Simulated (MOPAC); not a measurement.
## Property calculation of C4H5O (charge −1)

- system: C4H5O, charge −1, SMILES [O-]CC1C=C1
- method: PM7, closed shell, dispersion built in (MOPAC 23.2.5)

The geometry was optimised with PM7.

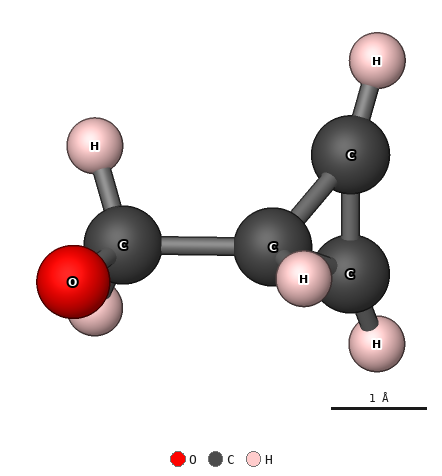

Fig. 1: The input geometry (ball-and-stick view, seen at a tilt). Bond lengths as drawn: C–C 1.32 to 1.58 Å, C–H 1.03 to 1.12 Å and C–O 1.31 Å.

**Input file (input.mop)**
```
PM7 PL ENPART MULLIK 1SCF CHARGE=-1 AUX(PRECISION=6) THREADS=1
C4H5O

O     -1.243406 1     0.770827 1     1.886361 1
C     -0.493844 1     0.906278 1     0.823515 1
C     -0.172980 1    -0.486969 1     0.160154 1
C      0.027871 1    -0.617079 1    -1.321674 1
C      1.115280 1    -0.723180 1    -0.573154 1
H      0.489617 1     1.380180 1     1.062043 1
H     -0.989263 1     1.527475 1     0.037824 1
H     -0.645046 1    -1.281226 1     0.733196 1
H     -0.450011 1    -0.590721 1    -2.238220 1
H      2.135844 1    -0.843049 1    -0.458308 1
```

Run on 1 thread of AMD EPYC (Zen 3), 64 GiB of memory available, shared host.

Launch command:
```bash
mopac input.mop
```

**The program's output**
```
MOPAC v23.2.5
PM7 CALCULATION RESULTS

 *  PM7        - The PM7 Hamiltonian to be used
 *
 *
 *
 *                 CHARGE ON SYSTEM = -1
 *
 *
 *
 *  1SCF       - DO 1 SCF AND THEN STOP
 *  THREADS=1  - MULTI-THREADING NOT USED
 *  AUX        - OUTPUT AUXILIARY INFORMATION
 *  ENPART     - ENERGY TO BE PARTITIONED INTO COMPONENTS
 *  MULLIK     - THE MULLIKEN ANALYSIS TO BE PERFORMED
 *  PL         - MONITOR CONVERGENCE IN DENSITY MATRIX
PM7 PL ENPART MULLIK 1SCF CHARGE=-1 AUX(PRECISION=6) THREADS=1
 C4H5O

   ATOM   CHEMICAL          X               Y               Z
  NUMBER   SYMBOL      (ANGSTROMS)     (ANGSTROMS)     (ANGSTROMS)

     1       O         -1.24340600  *   0.77082700  *   1.88636100  *
     2       C         -0.49384400  *   0.90627800  *   0.82351500  *
     3       C         -0.17298000  *  -0.48696900  *   0.16015400  *
     4       C          0.02787100  *  -0.61707900  *  -1.32167400  *
     5       C          1.11528000  *  -0.72318000  *  -0.57315400  *
     6       H          0.48961700  *   1.38018000  *   1.06204300  *
     7       H         -0.98926300  *   1.52747500  *   0.03782400  *
     8       H         -0.64504600  *  -1.28122600  *   0.73319600  *
     9       H         -0.45001100  *  -0.59072100  *  -2.23822000  *
    10       H          2.13584400  *  -0.84304900  *  -0.45830800  *

          CARTESIAN COORDINATES

    NO.       ATOM           X           Y           Z

     1         O         -1.2434      0.7708      1.8864
     2         C         -0.4938      0.9063      0.8235
     3         C         -0.1730     -0.4870      0.1602
     4         C          0.0279     -0.6171     -1.3217
     5         C          1.1153     -0.7232     -0.5732
     6         H          0.4896      1.3802      1.0620
     7         H         -0.9893      1.5275      0.0378
     8         H         -0.6450     -1.2812      0.7332
     9         H         -0.4500     -0.5907     -2.2382
    10         H          2.1358     -0.8430     -0.4583

           Empirical Formula: C4 H5 O  =    10 atoms

      MOLECULAR POINT GROUP   :   Cs

      RHF CALCULATION, NO. OF DOUBLY OCCUPIED LEVELS = 14

 ITERATION   1 PLS= 0.100E+01 0.000E+00 ENERGY     4381.796252 DELTAE 4281.7962520
 ITERATION   2 PLS= 0.120E+01 0.000E+00 ENERGY       68.296954 DELTAE-4313.4992983
 ITERATION   3 PLS= 0.584E-01 0.000E+00 ENERGY       46.995785 DELTAE  -21.3011685
 ITERATION   4 PLS= 0.414E-01 0.000E+00 ENERGY       14.928706 DELTAE  -32.0670797
 ITERATION   5 PLS= 0.213E-01 0.000E+00 ENERGY       28.407340 DELTAE   13.4786344
 ITERATION   6 PLS= 0.958E-02 0.000E+00 ENERGY       28.032352 DELTAE   -0.3749875
 ITERATION   7 PLS= 0.593E-02 0.000E+00 ENERGY       27.678796 DELTAE   -0.3535567
 ITERATION   8 PLS= 0.130E-02 0.000E+00 ENERGY       27.896221 DELTAE    0.2174257
 ITERATION   9 PLS= 0.649E-03 0.000E+00 ENERGY       27.895175 DELTAE   -0.0010462
 ITERATION  10 PLS= 0.300E-03 0.000E+00 ENERGY       27.894652 DELTAE   -0.0005229
 ITERATION  11 PLS= 0.289E-04 0.000E+00 ENERGY       27.894888 DELTAE    0.0002358

 -------------------------------------------------------------------------------
 PM7 PL ENPART MULLIK 1SCF CHARGE=-1 AUX(PRECISION=6) THREADS=1
 C4H5O

     1SCF WAS SPECIFIED, SO BFGS WAS NOT USED
     SCF FIELD WAS ACHIEVED

                              PM7 CALCULATION

          FINAL HEAT OF FORMATION =         27.89489 KCAL/MOL =     116.71221 KJ/MOL

          COSMO AREA              =        110.64 SQUARE ANGSTROMS
          COSMO VOLUME            =         95.88 CUBIC ANGSTROMS

          IONIZATION POTENTIAL    =          2.313188 EV
          HOMO LUMO ENERGIES (EV) =         -2.313  4.723
          NO. OF FILLED LEVELS    =         14
          MOLECULAR WEIGHT        =         69.0829         POINT GROUP:  Cs

          MOLECULAR DIMENSIONS (Angstroms)

            Atom       Atom       Distance
            H    10    O     1     4.41830
            H     6    H     9     3.54788
            H     7    H     8     2.74023

          SCF CALCULATIONS        =          1

          WALL-CLOCK TIME         =      0.020 SECONDS
          COMPUTATION TIME        =      0.010 SECONDS

   ATOM   CHEMICAL          X               Y               Z
  NUMBER   SYMBOL      (ANGSTROMS)     (ANGSTROMS)     (ANGSTROMS)

     1       O         -1.24340600  *   0.77082700  *   1.88636100  *
     2       C         -0.49384400  *   0.90627800  *   0.82351500  *
     3       C         -0.17298000  *  -0.48696900  *   0.16015400  *
     4       C          0.02787100  *  -0.61707900  *  -1.32167400  *
     5       C          1.11528000  *  -0.72318000  *  -0.57315400  *
     6       H          0.48961700  *   1.38018000  *   1.06204300  *
     7       H         -0.98926300  *   1.52747500  *   0.03782400  *
     8       H         -0.64504600  *  -1.28122600  *   0.73319600  *
     9       H         -0.45001100  *  -0.59072100  *  -2.23822000  *
    10       H          2.13584400  *  -0.84304900  *  -0.45830800  *

                             CARTESIAN COORDINATES

   1    O       -1.243406000     0.770827000     1.886361000
   2    C       -0.493844000     0.906278000     0.823515000
   3    C       -0.172980000    -0.486969000     0.160154000
   4    C        0.027871000    -0.617079000    -1.321674000
   5    C        1.115280000    -0.723180000    -0.573154000
   6    H        0.489617000     1.380180000     1.062043000
   7    H       -0.989263000     1.527475000     0.037824000
   8    H       -0.645046000    -1.281226000     0.733196000
   9    H       -0.450011000    -0.590721000    -2.238220000
  10    H        2.135844000    -0.843049000    -0.458308000

           Empirical Formula: C4 H5 O  =    10 atoms

      MOLECULAR POINT GROUP   :   Cs

                  EIGENVALUES
 -25.93226 -20.80194 -16.47330 -15.89918 -14.49006 -12.03669  -9.16391  -9.06026
  -8.57943  -6.38585  -6.30081  -5.73066  -2.52650  -2.31319   4.72289   7.18505
   8.85513   9.52070   9.88258  10.03354  10.08971  11.23064  11.74380  11.76248
  12.64912

              NET ATOMIC CHARGES AND DIPOLE CONTRIBUTIONS

  ATOM NO.   TYPE          CHARGE      No. of ELECS.   s-Pop       p-Pop
    1          O          -0.979200        6.9792     1.90152     5.07768
    2          C           0.213972        3.7860     1.05108     2.73494
    3          C          -0.200310        4.2003     1.09626     3.10405
    4          C          -0.256442        4.2564     1.08734     3.16910
    5          C          -0.256819        4.2568     1.08732     3.16950
    6          H           0.014563        0.9854     0.98544
    7          H           0.014564        0.9854     0.98544
    8          H           0.145694        0.8543     0.85431
    9          H           0.151998        0.8480     0.84800
   10          H           0.151980        0.8480     0.84802
 DIPOLE           X         Y         Z       TOTAL
 POINT-CHG.     3.894    -2.211    -5.946     7.444
 HYBRID         0.259    -0.405    -0.434     0.648
 SUM            4.153    -2.616    -6.381     8.050

          ATOMIC ORBITAL ELECTRON POPULATIONS

     Atom    s        px        py        pz
    1  O   1.90152   1.71614   1.88490   1.47664
    2  C   1.05108   0.96360   0.86976   0.90159
    3  C   1.09626   0.96622   1.21085   0.92698
    4  C   1.08734   1.11519   0.99387   1.06004
    5  C   1.08732   1.01837   0.99305   1.15809
    6  H   0.98544
    7  H   0.98544
    8  H   0.85431
    9  H   0.84800
   10  H   0.84802

            For more detail of energy partitioning, add keyword 'LARGE'

                    Total contribution from hydrogen bonds:         0.000 disp.:   -0.350 Tot:    -0.350 kcal/mol

***  SUMMARY OF ENERGY PARTITION  ***
 ---------------------------------------
     ONE-CENTER TERMS

 ELECTRON-NUCLEAR  (ONE-ELECTRON)        -1304.5092 EV
 ELECTRON-ELECTRON (TWO-ELECTRON)          582.5163 EV

 TOTAL OF ONE-CENTER TERMS                -721.9929 EV
 ---------------------------------------
     TWO-CENTER TERMS

 RESONANCE ENERGY                         -128.3349 EV
 EXCHANGE ENERGY                           -56.4195 EV

 EXCHANGE + RESONANCE ENERGY:             -184.7543 EV

 ELECTRON-ELECTRON REPULSION              1932.0190 EV
 ELECTRON-NUCLEAR ATTRACTION             -3794.7757 EV
 NUCLEAR-NUCLEAR REPULSION                1918.1613 EV

 TOTAL ELECTROSTATIC INTERACTION            55.4045 EV

 GRAND TOTAL OF TWO-CENTER TERMS          -129.3498 EV
 ---------------------------------------
 ETOT (EONE + ETWO)                       -851.3427 EV

           MULLIKEN POPULATION ANALYSIS

        MULLIKEN POPULATIONS AND CHARGES

      NO.  ATOM   POPULATION      CHARGE
        1    O     6.986185     -0.986185
        2    C     3.795475      0.204525
        3    C     4.250459     -0.250459
        4    C     4.332676     -0.332676
        5    C     4.333069     -0.333069
        6    H     0.961588      0.038412
        7    H     0.961584      0.038416
        8    H     0.799998      0.200002
        9    H     0.789472      0.210528
       10    H     0.789494      0.210506

 *                    *
 * JOB ENDED NORMALLY *
 *                    *

 TOTAL JOB TIME:             0.03 SECONDS

 == MOPAC DONE ==
```

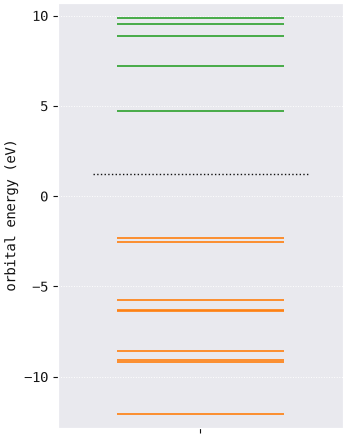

Fig. 2: Orbital energies near the frontier; the dotted line parts filled from empty levels, and levels within 0.02 eV of each other stand side by side. Highest filled −2.31 eV, lowest empty 4.72 eV, 7.03 eV apart.

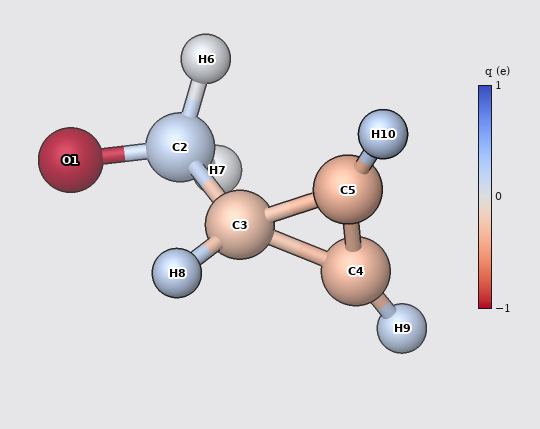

Fig. 3: Mulliken charges, as the colour of each atom (ball-and-stick view, seen at a tilt; atoms are numbered from 1 in the order of the input). By element: O −0.99, C −0.33 to +0.20 and H +0.04 to +0.21 e.

**Results in brief**

```json
{"quantity": "outcome", "value": "converged"}
{"quantity": "heat of formation", "value": "27.89 kcal/mol"}
{"quantity": "basis functions", "value": "25"}
{"quantity": "HOMO", "value": "−2.31 eV"}
{"quantity": "LUMO", "value": "4.72 eV"}
{"quantity": "peak memory", "value": "0.068 GiB"}
```

**Notes**

MOPAC's energies along a path are heats of formation.
